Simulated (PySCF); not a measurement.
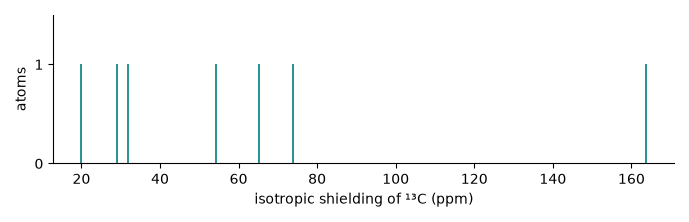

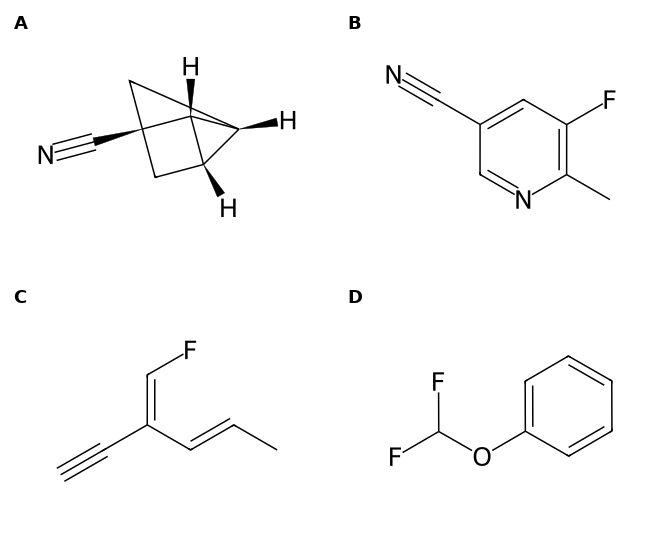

The sticks are computed shieldings of one of the molecules, for one fixed geometry (GFN2-xTB) with near-equal lines merged to their mean. Low shielding means a high chemical shift. Method: GIAO PBE0/pcSseg-1 NMR shielding, non-relativistic, gas phase (PySCF 2.14.0).

**Which molecule gives this pattern?**

B, `Cc1ncc(C#N)cc1F`. Its 7 C atoms give lines at 20.0, 29.0, 31.9, 54.3, 65.2, 73.9, 163.7 ppm.

Timing: 4 timed runs behind this (PBE0/pcSseg-1 NMR shielding; inputs of 15 to 16 atoms) took 11 to 35 s of wall time each, on one thread of AMD EPYC 9R45 or Intel Xeon Platinum 8488C. The hosts were shared, so the times are rough.
